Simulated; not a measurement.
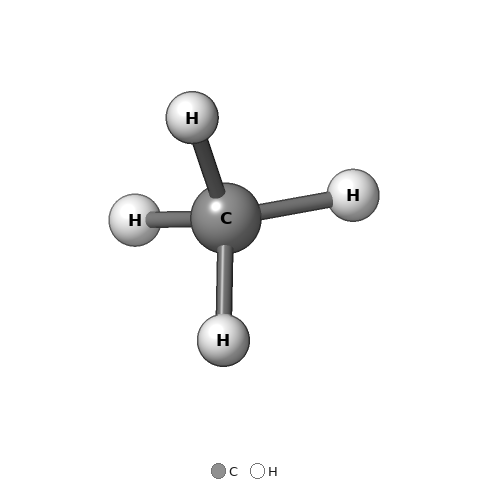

> Give the formula.

CH₄, 5 atoms: 1 carbon and 4 hydrogen.

> How many atoms are distinct by symmetry?

2: 1 C, 4 H.

More results for the same structure follow; atom numbers are the same in all pictures, views and colours differ. The geometry was computed by an optimisation with PBE0-D4/def2-TZVP.

### Geometry

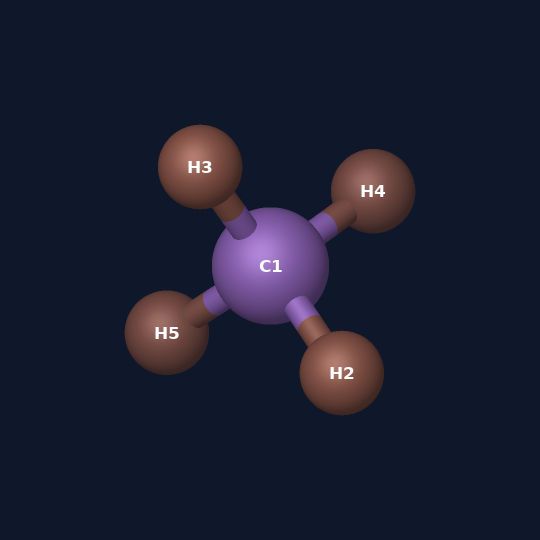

Give the bond lengths.

| bond | length (Å) |
| --- | --- |
| C1–H2 | 1.090 |
| C1–H3 | 1.090 |
| C1–H4 | 1.090 |
| C1–H5 | 1.090 |

### Vibrations

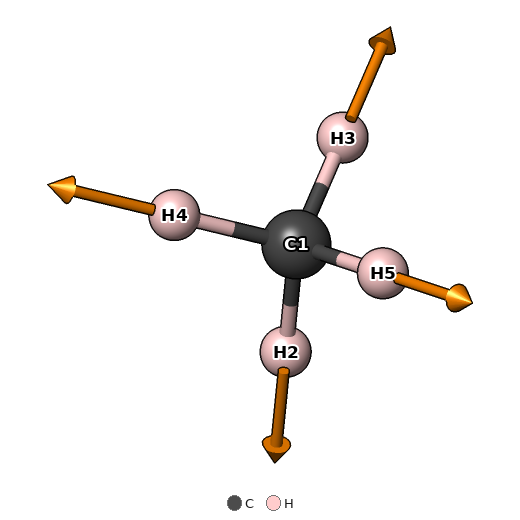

The arrows show one normal mode. Harmonic vibrations computed with RKS PBE0-D4/def2-TZVP at a stationary point of the same level.

> What kind of motion is it?

Mostly in-phase stretching of 4 C–H bonds.

> Estimate its harmonic wavenumber.

3047 cm⁻¹; it is mode 6 of 9 counted from the lowest.

### Thermal motion

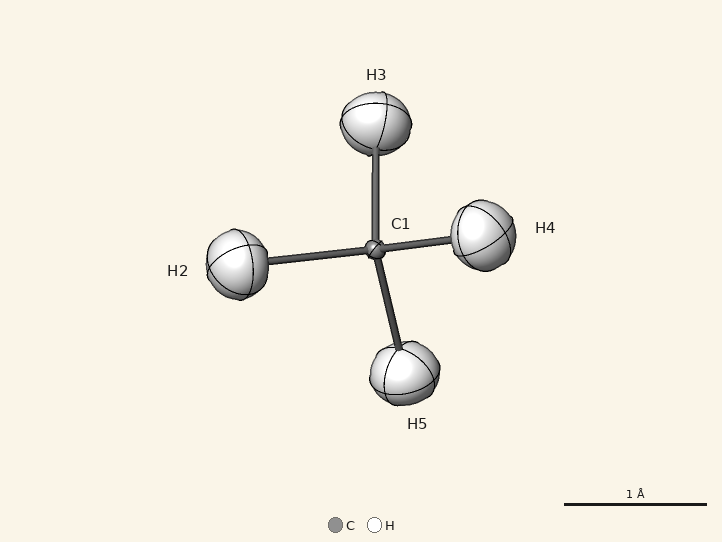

Displacement ellipsoids at the 50 % level, enlarged 2 times, from the internal vibrations of the free molecule (harmonic, no overall translation or rotation; no half-axis is drawn under 0.075 Å). Vibrations computed with RKS PBE0-D4/def2-TZVP. Temperature: 100 K.

> Which atom has the largest mean-square displacement?

H2, H3, H4, H5, with U_eq = 0.0061 Å².

List U_eq and the three principal root-mean-square amplitudes for each kind of atom.

```csv
atom,U_eq (Å²),rms amplitudes (Å)
C1,0.00021,"0.014, 0.014, 0.014"
"H2, H3, H4, H5",0.0061,"0.071, 0.081, 0.081"
```

### Charges

The questions are on Mulliken charges. Level of theory: RKS PBE0-D4/def2-TZVP.

List the Mulliken charges.

```csv
atom,value (e)
C1,−0.53
H2,0.13
H3,0.13
H4,0.13
H5,0.13
```

Mulliken values depend strongly on the basis set and can even reverse the polarity of a bond.

Wall-clock times with 5 atoms in the input: PBE0-D4/def2-TZVP relaxation, 2.3 s; PBE0-D4/def2-TZVP vibrational analysis, 3.9 s. They ran on 4 threads of Intel Xeon at 2.5 GHz. Launch command: `dft run in.yaml --threads 4 --pin off --events-out ev --progress --plain --max-ram 9574MiB`. Each time covers all that its run computed. The hosts were shared with other jobs. The program was a development build.
